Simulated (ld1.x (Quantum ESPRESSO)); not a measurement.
## Run report: Ra, pseudopotential generation

- system: radium (Ra, Z = 88), core [Xe] 4f14 5d10, reference valence 6s2 6p6 6d0 7s2 7p0, valence charge 10.
- method: PAW potential, PBE, fully relativistic, made with ld1.x (Quantum ESPRESSO) 7.5

### Input file
```
 &input
   title='Ra', zed=88., rel=2, dft='PBE', iswitch=3,
   config='[Rn] 6d0 7s2 7p0', rel_dist='average',
   nld=5, rlderiv=5.15, eminld=-5.0, emaxld=5.0, deld=0.02
 /
 &inputp
   pseudotype=3, lpaw=.true., tm=.true., lloc=-1, rcloc=3.95,
   nlcc=.true., new_core_ps=.true.,
   which_augfun='BESSEL', rmatch_augfun=1.05,
   file_pseudopw='Ra.UPF', file_wfcaegen='ae.wfc', file_wfcncgen='nc.wfc', file_beta='beta', file_chi='chi', file_wfcusgen='us.wfc'
 /
6
6S  1  0   2.00   0.00  0.90  1.00  0.0
7S  2  0   2.00   0.00  0.90  1.00  0.0
6P  2  1   6.00   0.00  2.70  3.15  0.0
7P  3  1   0.00   0.00  2.70  3.15  0.0
6D  3  2   0.00   0.00  3.50  4.75  0.0
6D  3  2   0.00   2.90  3.50  4.75  0.0
 &test
   configts(1)='6s2 6p6 6d0 7s2 7p0'
 /
```

Hardware: 1 CPU thread, shared host.

Run as:
```bash
ld1.x < Ra.in > Ra.out
```

### Output
```
     Program LD1 v.7.5
 classical turning point too close to mesh           7           0          -1
 classical turning point too close to mesh           7           1           1
 classical turning point too close to mesh           7           1          -2
     --------------------------- All-electron run ----------------------------

     Ra
     dirac relativistic calculation

     atomic number is 88.00
     dft =PBE   lsd =0 sic =0 latt =0  beta=0.20 tr2=1.0E-14
     Exchange-correlation= PBE
                           (   1   4   3   4   0   0   0)
     mesh =1287 r(mesh) =  99.25211 a.u. xmin = -7.00 dx = 0.01250
     1 Ry =  13.60569312 eV, c = 137.03599908

     n l j   nl                  e(Ry)          e(Ha)          e(eV)
     Spin orbit split results
     1 0 0.5 1S 1( 2.00)     -7645.5632     -3822.7816   -104023.1867
     2 0 0.5 2S 1( 2.00)     -1403.5531      -701.7766    -19096.3134
     2 1 0.5 2P 1( 2.00)     -1351.0913      -675.5456    -18382.5332
     2 1 1.5 2P 1( 4.00)     -1124.9593      -562.4797    -15305.8511
     3 0 0.5 3S 1( 2.00)      -348.0662      -174.0331     -4735.6818
     3 1 0.5 3P 1( 2.00)      -324.3299      -162.1650     -4412.7335
     3 1 1.5 3P 1( 4.00)      -272.8525      -136.4263     -3712.3477
     4 0 0.5 4S 1( 2.00)       -85.3707       -42.6853     -1161.5270
     4 1 0.5 4P 1( 2.00)       -74.8416       -37.4208     -1018.2721
     4 1 1.5 4P 1( 4.00)       -61.7373       -30.8687      -839.9790
     3 2 1.5 3D 1( 4.00)      -234.7898      -117.3949     -3194.4777
     3 2 2.5 3D 1( 6.00)      -224.1212      -112.0606     -3049.3248
     5 0 0.5 5S 1( 2.00)       -17.7355        -8.8678      -241.3039
     5 1 0.5 5P 1( 2.00)       -13.8265        -6.9133      -188.1197
     5 1 1.5 5P 1( 4.00)       -10.9537        -5.4768      -149.0326
     4 2 1.5 4D 1( 4.00)       -44.8299       -22.4150      -609.9421
     4 2 2.5 4D 1( 6.00)       -42.3972       -21.1986      -576.8431
     6 0 0.5 6S 1( 2.00)        -2.5531        -1.2765       -34.7365
     5 2 1.5 5D 1( 4.00)        -5.2979        -2.6489       -72.0812
     5 2 2.5 5D 1( 6.00)        -4.8903        -2.4451       -66.5359
     4 3 2.5 4F 1( 6.00)       -20.2684       -10.1342      -275.7661
     4 3 3.5 4F 1( 8.00)       -19.6636        -9.8318      -267.5371
     6 1 0.5 6P 1( 2.00)        -1.5224        -0.7612       -20.7133
     6 1 1.5 6P 1( 4.00)        -1.1091        -0.5546       -15.0901
     6 2 1.5 6D 1( 0.00)        -0.1066        -0.0533        -1.4501
     6 2 2.5 6D 1( 0.00)        -0.0895        -0.0447        -1.2173
     7 0 0.5 7S 1( 2.00)        -0.2411        -0.1206        -3.2809
     7 1 0.5 7P 1( 0.00)        -0.0950        -0.0475        -1.2925
     7 1 1.5 7P 1( 0.00)        -0.0675        -0.0338        -0.9187
     Averaged results
     1 0     1S 1( 2.00)     -7645.5632     -3822.7816   -104023.1867
     2 0     2S 1( 2.00)     -1403.5531      -701.7766    -19096.3134
     2 1     2P 1( 6.00)     -1200.3366      -600.1683    -16331.4118
     3 0     3S 1( 2.00)      -348.0662      -174.0331     -4735.6818
     3 1     3P 1( 6.00)      -290.0117      -145.0058     -3945.8096
     4 0     4S 1( 2.00)       -85.3707       -42.6853     -1161.5270
     4 1     4P 1( 6.00)       -66.1054       -33.0527      -899.4100
     3 2     3D 1(10.00)      -228.3887      -114.1943     -3107.3860
     5 0     5S 1( 2.00)       -17.7355        -8.8678      -241.3039
     5 1     5P 1( 6.00)       -11.9113        -5.9557      -162.0616
     4 2     4D 1(10.00)       -43.3703       -21.6851      -590.0827
     6 0     6S 1( 2.00)        -2.5531        -1.2765       -34.7365
     5 2     5D 1(10.00)        -5.0533        -2.5267       -68.7540
     4 3     4F 1(14.00)       -19.9228        -9.9614      -271.0638
     6 1     6P 1( 6.00)        -1.2469        -0.6234       -16.9645
     6 2     6D 1( 0.00)        -0.0963        -0.0482        -1.3104
     7 0     7S 1( 2.00)        -0.2411        -0.1206        -3.2809
     7 1     7P 1( 0.00)        -0.0767        -0.0383        -1.0433

     final scf error:  3.2E-15 reached in  35 iterations

     Etot =  -50100.564809 Ry,  -25050.282404 Ha, -681652.910075 eV

     Ekin =   60102.276610 Ry,   30051.138305 Ha,  817733.131549 eV
     Encl = -128222.056282 Ry,  -64111.028141 Ha,-1744549.949369 eV
     Eh   =   18902.646196 Ry,    9451.323098 Ha,  257183.603362 eV
     Exc  =    -883.431333 Ry,    -441.715667 Ha,  -12019.695617 eV

     normalization and overlap integrals

     s(1S/1S) =  1.000000  <r> =   0.0145  <r2> =    0.0003  r(max) =   0.0087
     s(2S/2S) =  1.000000  <r> =   0.0604  <r2> =    0.0044  r(max) =   0.0516
     s(2P/2P) =  1.000000  <r> =   0.0492  <r2> =    0.0031  r(max) =   0.0382
     s(2P/2P) =  1.000000  <r> =   0.0589  <r2> =    0.0042  r(max) =   0.0461
     s(3S/3S) =  1.000000  <r> =   0.1571  <r2> =    0.0284  r(max) =   0.1455
     s(3P/3P) =  1.000000  <r> =   0.1480  <r2> =    0.0256  r(max) =   0.1350
     s(3P/3P) =  1.000000  <r> =   0.1655  <r2> =    0.0318  r(max) =   0.1530
     s(4S/4S) =  1.000000  <r> =   0.3436  <r2> =    0.1334  r(max) =   0.3280
     s(4P/4P) =  1.000000  <r> =   0.3429  <r2> =    0.1340  r(max) =   0.3239
     s(4P/4P) =  1.000000  <r> =   0.3786  <r2> =    0.1628  r(max) =   0.3580
     s(3D/3D) =  1.000000  <r> =   0.1431  <r2> =    0.0240  r(max) =   0.1177
     s(3D/3D) =  1.000000  <r> =   0.1484  <r2> =    0.0257  r(max) =   0.1222
     s(5S/5S) =  1.000000  <r> =   0.7323  <r2> =    0.5997  r(max) =   0.6857
     s(5P/5P) =  1.000000  <r> =   0.7682  <r2> =    0.6631  r(max) =   0.7119
     s(5P/5P) =  1.000000  <r> =   0.8495  <r2> =    0.8106  r(max) =   0.7868
     s(4D/4D) =  1.000000  <r> =   0.3779  <r2> =    0.1647  r(max) =   0.3448
     s(4D/4D) =  1.000000  <r> =   0.3888  <r2> =    0.1742  r(max) =   0.3535
     s(6S/6S) =  1.000000  <r> =   1.6778  <r2> =    3.1499  r(max) =   1.5260
     s(5D/5D) =  1.000000  <r> =   0.9793  <r2> =    1.0927  r(max) =   0.8695
     s(5D/5D) =  1.000000  <r> =   1.0103  <r2> =    1.1635  r(max) =   0.8915
     s(4F/4F) =  1.000000  <r> =   0.3850  <r2> =    0.1749  r(max) =   0.3081
     s(4F/4F) =  1.000000  <r> =   0.3907  <r2> =    0.1799  r(max) =   0.3120
     s(6P/6P) =  1.000000  <r> =   1.9165  <r2> =    4.1431  r(max) =   1.6865
     s(6P/6P) =  1.000000  <r> =   2.1767  <r2> =    5.3587  r(max) =   1.8873
     s(6D/6D) =  1.000000  <r> =   4.1549  <r2> =   20.9933  r(max) =   2.9232
     s(6D/6D) =  1.000000  <r> =   4.4370  <r2> =   23.9857  r(max) =   3.1508
     s(7S/7S) =  1.000000  <r> =   4.7447  <r2> =   25.4378  r(max) =   4.0966
     s(7P/7P) =  1.000000  <r> =   6.3010  <r2> =   45.3294  r(max) =   5.2602
     s(7P/7P) =  1.000000  <r> =   7.1650  <r2> =   58.6247  r(max) =   5.9606

     ------------------------ End of All-electron run ------------------------

     --------------------- Generating PAW atomic setup --------------------

      Generating local potential from pseudized AE potential:
      Matching radius rcloc =   3.9500

      Local pseudo, rcloc= 3.946 Estimated cut-off energy=     1.54 Ry

      Computing core charge for nlcc:

       r > 1.35 : true rho core
      Core charge pseudized with two Bessel functions
      Integrated core pseudo-charge :  23.37

     Fully relativistic calculation: |psi|^2

     Wfc 6S LC norm =  0.99978315 SC norm =  0.00021685 missing  0.00000000
     Speed at rcutus      1.292 a.u.,  v/c =  0.009432,  (v/c)^2 =  0.00008896

     Wfc 7S LC norm =  0.99997456 SC norm =  0.00002474 missing  0.00000070
     Speed at rcutus      0.519 a.u.,  v/c =  0.003787,  (v/c)^2 =  0.00001434

     Wfc 6P LC norm =  0.99983511 SC norm =  0.00016488 missing  0.00000000
     Speed at rcutus      0.244 a.u.,  v/c =  0.001782,  (v/c)^2 = -0.00000318

     Wfc 6P LC norm =  0.99987207 SC norm =  0.00012792 missing  0.00000001
     Speed at rcutus      0.186 a.u.,  v/c =  0.001359,  (v/c)^2 = -0.00000185

     Wfc 7P LC norm =  0.99998652 SC norm =  0.00001341 missing  0.00000007
     Speed at rcutus      0.208 a.u.,  v/c =  0.001521,  (v/c)^2 =  0.00000231

     Wfc 7P LC norm =  0.99998938 SC norm =  0.00000934 missing  0.00000128
     Speed at rcutus      0.110 a.u.,  v/c =  0.000803,  (v/c)^2 =  0.00000064

     Wfc 6D LC norm =  0.99996495 SC norm =  0.00003504 missing  0.00000001
     Speed at rcutus      0.221 a.u.,  v/c =  0.001615,  (v/c)^2 =  0.00000261

     Wfc 6D LC norm =  0.99996957 SC norm =  0.00002919 missing  0.00000124
     Speed at rcutus      0.233 a.u.,  v/c =  0.001702,  (v/c)^2 =  0.00000290
      Wfc-us  6S rcutus= 0.998  Estimated cut-off energy=   101.62 Ry
      Wfc-us  7S rcutus= 0.998  Estimated cut-off energy=   104.76 Ry
      Wfc-us  6P rcutus= 3.151  Estimated cut-off energy=     8.73 Ry
      Wfc-us  6P rcutus= 3.151  Estimated cut-off energy=     8.50 Ry
      Wfc-us  7P rcutus= 3.151  Estimated cut-off energy=    16.20 Ry
      Wfc-us  7P rcutus= 3.151  Estimated cut-off energy=    15.20 Ry
      Wfc-us  6D rcutus= 4.700  Estimated cut-off energy=     5.20 Ry
      Wfc-us  6D rcutus= 4.700  Estimated cut-off energy=     5.17 Ry
      Wfc-us  6D rcutus= 4.700  Estimated cut-off energy=     8.95 Ry
      Wfc-us  6D rcutus= 4.700  Estimated cut-off energy=     8.77 Ry

     Required augmentation: BESSEL   radius:    1.050000
     Suggested rho cutoff for augmentation:  88.03 Ry

     Estimated PAW energy = -921.786920 Ryd

     The PAW screened D coefficients
    -5.71282    -1.53068     0.00000     0.00000     0.00000     0.00000
     0.00000     0.00000     0.00000     0.00000
    -1.53068    -0.47225     0.00000     0.00000     0.00000     0.00000
     0.00000     0.00000     0.00000     0.00000
     0.00000     0.00000    -1.27932     0.00000    -0.23183     0.00000
     0.00000     0.00000     0.00000     0.00000
     0.00000     0.00000     0.00000    -0.70491     0.00000    -0.13700
     0.00000     0.00000     0.00000     0.00000
     0.00000     0.00000    -0.23183     0.00000    -0.31764     0.00000
     0.00000     0.00000     0.00000     0.00000
     0.00000     0.00000     0.00000    -0.13700     0.00000    -0.08353
     0.00000     0.00000     0.00000     0.00000
     0.00000     0.00000     0.00000     0.00000     0.00000     0.00000
    -0.10052     0.00000     0.04712     0.00000
     0.00000     0.00000     0.00000     0.00000     0.00000     0.00000
     0.00000    -0.07658     0.00000     0.04151
     0.00000     0.00000     0.00000     0.00000     0.00000     0.00000
     0.04712     0.00000     0.34069     0.00000
     0.00000     0.00000     0.00000     0.00000     0.00000     0.00000
     0.00000     0.04151     0.00000     0.33365

     The PAW descreened D coefficients (US)
    -5.99914    -1.61171     0.00000     0.00000     0.00000     0.00000
     0.00000     0.00000     0.00000     0.00000
    -1.61171    -0.49477     0.00000     0.00000     0.00000     0.00000
     0.00000     0.00000     0.00000     0.00000
     0.00000     0.00000    -0.86517     0.00000    -0.51868     0.00000
     0.00000     0.00000     0.00000     0.00000
     0.00000     0.00000     0.00000    -0.67483     0.00000    -0.28175
     0.00000     0.00000     0.00000     0.00000
     0.00000     0.00000    -0.51868     0.00000    -0.61747     0.00000
     0.00000     0.00000     0.00000     0.00000
     0.00000     0.00000     0.00000    -0.28175     0.00000    -0.17936
     0.00000     0.00000     0.00000     0.00000
     0.00000     0.00000     0.00000     0.00000     0.00000     0.00000
     0.34821     0.00000     0.31420     0.00000
     0.00000     0.00000     0.00000     0.00000     0.00000     0.00000
     0.00000     0.27124     0.00000     0.31560
     0.00000     0.00000     0.00000     0.00000     0.00000     0.00000
     0.31420     0.00000     0.51922     0.00000
     0.00000     0.00000     0.00000     0.00000     0.00000     0.00000
     0.00000     0.31560     0.00000     0.50478

     ------------------- End of pseudopotential generation -------------------

 classical turning point too close to mesh           7           0          -1
 classical turning point too close to mesh           7           1           1
 classical turning point too close to mesh           7           1          -2
     --------------------------- All-electron run ----------------------------

     Ra
     dirac relativistic calculation

     atomic number is 88.00
     dft = SLA  PW   PBX  PBC   lsd =0 sic =0 latt =0  beta=0.20 tr2=1.0E-14
     Exchange-correlation=  SLA  PW   PBX  PBC
                           (   1   4   3   4   0   0   0)
     mesh =1287 r(mesh) =  99.25211 a.u. xmin = -7.00 dx = 0.01250
     1 Ry =  13.60569312 eV, c = 137.03599908

     n l j   nl                  e(Ry)          e(Ha)          e(eV)
     Spin orbit split results
     1 0 0.5 1S 1( 2.00)     -7645.5632     -3822.7816   -104023.1867
     2 0 0.5 2S 1( 2.00)     -1403.5531      -701.7766    -19096.3134
     2 1 0.5 2P 1( 2.00)     -1351.0913      -675.5456    -18382.5332
     2 1 1.5 2P 1( 4.00)     -1124.9593      -562.4797    -15305.8511
     3 0 0.5 3S 1( 2.00)      -348.0662      -174.0331     -4735.6818
     3 1 0.5 3P 1( 2.00)      -324.3299      -162.1650     -4412.7335
     3 1 1.5 3P 1( 4.00)      -272.8525      -136.4263     -3712.3477
     4 0 0.5 4S 1( 2.00)       -85.3707       -42.6853     -1161.5270
     4 1 0.5 4P 1( 2.00)       -74.8416       -37.4208     -1018.2721
     4 1 1.5 4P 1( 4.00)       -61.7373       -30.8687      -839.9790
     3 2 1.5 3D 1( 4.00)      -234.7898      -117.3949     -3194.4777
     3 2 2.5 3D 1( 6.00)      -224.1212      -112.0606     -3049.3248
     5 0 0.5 5S 1( 2.00)       -17.7355        -8.8678      -241.3039
     5 1 0.5 5P 1( 2.00)       -13.8265        -6.9133      -188.1197
     5 1 1.5 5P 1( 4.00)       -10.9537        -5.4768      -149.0326
     4 2 1.5 4D 1( 4.00)       -44.8299       -22.4150      -609.9421
     4 2 2.5 4D 1( 6.00)       -42.3972       -21.1986      -576.8431
     6 0 0.5 6S 1( 2.00)        -2.5531        -1.2765       -34.7365
     5 2 1.5 5D 1( 4.00)        -5.2979        -2.6489       -72.0812
     5 2 2.5 5D 1( 6.00)        -4.8903        -2.4451       -66.5359
     4 3 2.5 4F 1( 6.00)       -20.2684       -10.1342      -275.7661
     4 3 3.5 4F 1( 8.00)       -19.6636        -9.8318      -267.5371
     6 1 0.5 6P 1( 2.00)        -1.5224        -0.7612       -20.7133
     6 1 1.5 6P 1( 4.00)        -1.1091        -0.5546       -15.0901
     6 2 1.5 6D 1( 0.00)        -0.1066        -0.0533        -1.4501
     6 2 2.5 6D 1( 0.00)        -0.0895        -0.0447        -1.2173
     7 0 0.5 7S 1( 2.00)        -0.2411        -0.1206        -3.2809
     7 1 0.5 7P 1( 0.00)        -0.0950        -0.0475        -1.2925
     7 1 1.5 7P 1( 0.00)        -0.0675        -0.0338        -0.9187
     Averaged results
     1 0     1S 1( 2.00)     -7645.5632     -3822.7816   -104023.1867
     2 0     2S 1( 2.00)     -1403.5531      -701.7766    -19096.3134
     2 1     2P 1( 6.00)     -1200.3366      -600.1683    -16331.4118
     3 0     3S 1( 2.00)      -348.0662      -174.0331     -4735.6818
     3 1     3P 1( 6.00)      -290.0117      -145.0058     -3945.8096
     4 0     4S 1( 2.00)       -85.3707       -42.6853     -1161.5270
     4 1     4P 1( 6.00)       -66.1054       -33.0527      -899.4100
     3 2     3D 1(10.00)      -228.3887      -114.1943     -3107.3860
     5 0     5S 1( 2.00)       -17.7355        -8.8678      -241.3039
     5 1     5P 1( 6.00)       -11.9113        -5.9557      -162.0616
     4 2     4D 1(10.00)       -43.3703       -21.6851      -590.0827
     6 0     6S 1( 2.00)        -2.5531        -1.2765       -34.7365
     5 2     5D 1(10.00)        -5.0533        -2.5267       -68.7540
     4 3     4F 1(14.00)       -19.9228        -9.9614      -271.0638
     6 1     6P 1( 6.00)        -1.2469        -0.6234       -16.9645
     6 2     6D 1( 0.00)        -0.0963        -0.0482        -1.3104
     7 0     7S 1( 2.00)        -0.2411        -0.1206        -3.2809
     7 1     7P 1( 0.00)        -0.0767        -0.0383        -1.0433

     final scf error:  3.2E-15 reached in  35 iterations

     Etot =  -50100.564809 Ry,  -25050.282404 Ha, -681652.910075 eV

     Ekin =   60102.276610 Ry,   30051.138305 Ha,  817733.131549 eV
     Encl = -128222.056282 Ry,  -64111.028141 Ha,-1744549.949369 eV
     Eh   =   18902.646196 Ry,    9451.323098 Ha,  257183.603362 eV
     Exc  =    -883.431333 Ry,    -441.715667 Ha,  -12019.695617 eV

     normalization and overlap integrals

     s(1S/1S) =  1.000000  <r> =   0.0145  <r2> =    0.0003  r(max) =   0.0087
     s(2S/2S) =  1.000000  <r> =   0.0604  <r2> =    0.0044  r(max) =   0.0516
     s(2P/2P) =  1.000000  <r> =   0.0492  <r2> =    0.0031  r(max) =   0.0382
     s(2P/2P) =  1.000000  <r> =   0.0589  <r2> =    0.0042  r(max) =   0.0461
     s(3S/3S) =  1.000000  <r> =   0.1571  <r2> =    0.0284  r(max) =   0.1455
     s(3P/3P) =  1.000000  <r> =   0.1480  <r2> =    0.0256  r(max) =   0.1350
     s(3P/3P) =  1.000000  <r> =   0.1655  <r2> =    0.0318  r(max) =   0.1530
     s(4S/4S) =  1.000000  <r> =   0.3436  <r2> =    0.1334  r(max) =   0.3280
     s(4P/4P) =  1.000000  <r> =   0.3429  <r2> =    0.1340  r(max) =   0.3239
     s(4P/4P) =  1.000000  <r> =   0.3786  <r2> =    0.1628  r(max) =   0.3580
     s(3D/3D) =  1.000000  <r> =   0.1431  <r2> =    0.0240  r(max) =   0.1177
     s(3D/3D) =  1.000000  <r> =   0.1484  <r2> =    0.0257  r(max) =   0.1222
     s(5S/5S) =  1.000000  <r> =   0.7323  <r2> =    0.5997  r(max) =   0.6857
     s(5P/5P) =  1.000000  <r> =   0.7682  <r2> =    0.6631  r(max) =   0.7119
     s(5P/5P) =  1.000000  <r> =   0.8495  <r2> =    0.8106  r(max) =   0.7868
     s(4D/4D) =  1.000000  <r> =   0.3779  <r2> =    0.1647  r(max) =   0.3448
     s(4D/4D) =  1.000000  <r> =   0.3888  <r2> =    0.1742  r(max) =   0.3535
     s(6S/6S) =  1.000000  <r> =   1.6778  <r2> =    3.1499  r(max) =   1.5260
     s(5D/5D) =  1.000000  <r> =   0.9793  <r2> =    1.0927  r(max) =   0.8695
     s(5D/5D) =  1.000000  <r> =   1.0103  <r2> =    1.1635  r(max) =   0.8915
     s(4F/4F) =  1.000000  <r> =   0.3850  <r2> =    0.1749  r(max) =   0.3081
     s(4F/4F) =  1.000000  <r> =   0.3907  <r2> =    0.1799  r(max) =   0.3120
     s(6P/6P) =  1.000000  <r> =   1.9165  <r2> =    4.1431  r(max) =   1.6865
     s(6P/6P) =  1.000000  <r> =   2.1767  <r2> =    5.3587  r(max) =   1.8873
     s(6D/6D) =  1.000000  <r> =   4.1549  <r2> =   20.9933  r(max) =   2.9232
     s(6D/6D) =  1.000000  <r> =   4.4370  <r2> =   23.9857  r(max) =   3.1508
     s(7S/7S) =  1.000000  <r> =   4.7447  <r2> =   25.4378  r(max) =   4.0966
     s(7P/7P) =  1.000000  <r> =   6.3010  <r2> =   45.3294  r(max) =   5.2602
     s(7P/7P) =  1.000000  <r> =   7.1650  <r2> =   58.6247  r(max) =   5.9606

     ------------------------ End of All-electron run ------------------------

     Computing logarithmic derivative in   5.16256

       Warning: n=1, l=0 expected 0 nodes, found 1
       Setting wfc to zero for this iteration
       (This warning will only be printed once per wavefunction)

       Zero norm: self consistency problem; state:  1 (l=  0, j=0.5)

       Warning: n=2, l=0 expected 1 nodes, found 2
       Setting wfc to zero for this iteration
       (This warning will only be printed once per wavefunction)

       Zero norm: self consistency problem; state:  6 (l=  0, j=0.5)

 %%%%%%%%%%%%%%%%%%%%%%%%%%%%%%%%%%%%%%%%%%%%%%%%%%%%%%%%%%%%%%%%%%%%%%%%%%%%%%
     Error in routine new_paw_hamiltonian (1):
     negative rho
 %%%%%%%%%%%%%%%%%%%%%%%%%%%%%%%%%%%%%%%%%%%%%%%%%%%%%%%%%%%%%%%%%%%%%%%%%%%%%%

     stopping ...
```

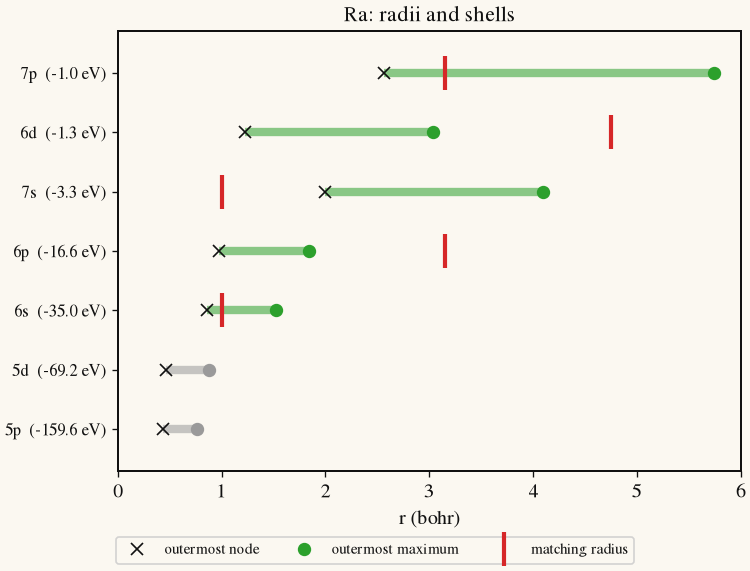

Outer shells of the all-electron reference atom: each bar runs from the outermost node (or the nucleus) to the outermost maximum of u(r); the tick is the radius chosen for the pseudo-wave. Shells without a tick have no pseudo-wave of their own. Levels, nodes and maxima are from ld1.x, scalar-relativistic.

- Radii against the shells: 6s: 1.00 bohr, between node and maximum; 6p: 3.15 bohr, outside the maximum; 7s: 1.00 bohr, inside the outermost node; 6d: 4.75 bohr, outside the maximum; 7p: 3.15 bohr, between node and maximum.

### What the run reported

```tsv
quantity	value
outcome	ended with an error
wall time	0.84 s
```

### What went wrong

The generator stopped with the message “new_paw_hamiltonian: negative rho”. In words: the spherical valence density built from the smooth waves and the augmentation charge turned negative at some radius.
